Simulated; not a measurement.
## Random alloy of the tetragonal HfO2-TiO2 line, x = 0.1875 (96 atoms): a reference run and its variants

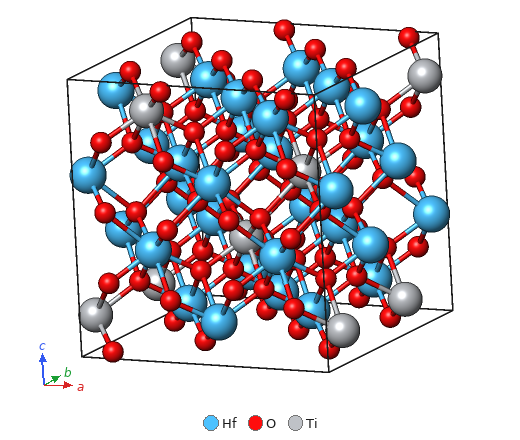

The cell (hafnium blue, oxygen red, titanium light grey). Some periodic images of atoms are drawn too.

The cell holds 96 atoms: 26 Hf, 64 O and 6 Ti. Its edges and angles: a = 10.059 Å, b = 10.059 Å, c = 10.362 Å, α = 90.0°, β = 90.0°, γ = 90.0°. It derives from HfO2 (tetragonal HfO2-TiO2) and TiO2, repeated 2×2×2. Tetragonal HfO2-TiO2: 96 atoms, 6 of 32 Hf sites given to Ti at random, cell and internal coordinates interpolated linearly between the end members (Vegard's rule); not relaxed, displaced by a Gaussian of 0.02 Å. Lattice constants are starting values near those of PBE.

Geometry: as built.

Reference run: Kohn-Sham DFT, PBE, PAW (set soft_2), plane waves, cutoff 420 eV, Γ point, fixed occupations.

```
r.m.s. force component                           : 0.6007 eV/Å
pressure                                         : 3.087 GPa
gap (highest filled to lowest empty level) : 2.304 eV
SCF cycles                                       : 11
time                                             : 83 s on 4 threads of Arm Neoverse N1, shared host
```

**Question.** The same geometry is run again with each of these changes. How far do the results move, and how long does each run take?
- functional HSE06
- functional r2SCAN (500 eV)
- functional LDA
- functional PBEsol

Differences are against the plane-wave reference (Kohn-Sham DFT, PBE, PAW (set soft_2), plane waves), whose r.m.s. force component is 0.601 eV/Å. Times are for 4 threads of Arm Neoverse N1, shared host. The reference's time includes grids, which some other runs skip.

| run | Δ force, r.m.s. (meV/Å) | share of r.m.s. force (%) | Δ pressure (GPa) | Δ gap (eV) | cycles | time | host memory (GiB) |
| --- | --- | --- | --- | --- | --- | --- | --- |
| reference | - | - | - | - | 11 | 83 s | 2.0 |
| functional HSE06 | 68.1 | 11.3 | -6.65 | 1.51 | 26 | 26 min | 5.4 |
| functional r2SCAN (500 eV) | 38.7 | 6.44 | -5.92 | 0.325 | 12 | 2.4 min | 3.7 |
| functional LDA | 67.0 | 11.2 | -14.2 | -0.0635 | 12 | 77 s | 2.0 |
| functional PBEsol | 31.9 | 5.31 | -7.77 | -0.0175 | 12 | 79 s | 2.1 |

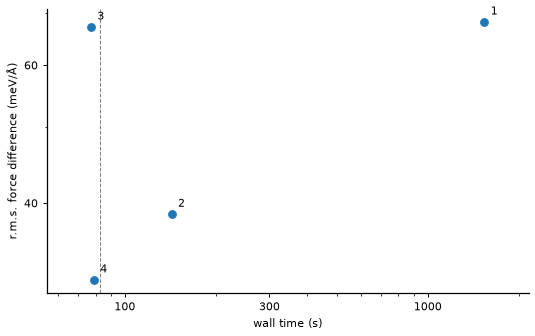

Force difference from the reference against wall time; the dashed line marks the reference's time. Points: 1 functional HSE06; 2 functional r2SCAN (500 eV); 3 functional LDA; 4 functional PBEsol.

Among the changes of functional, dispersion, potentials or spin set against this reference, functional HSE06 moves the forces most, by 68 meV/Å r.m.s. (11 %). The gap changes by +1.51 eV with HSE06. 

[Logs are printed without paths, hosts, clocks, repeated set-up lines and the standing remarks that a program may print on its own settings, such as how far it seeks lower states.]

[Hosts, paths, dates, database ids (printed as entryN), source tags and the programs' standing remarks are cut or masked in the printed files.]
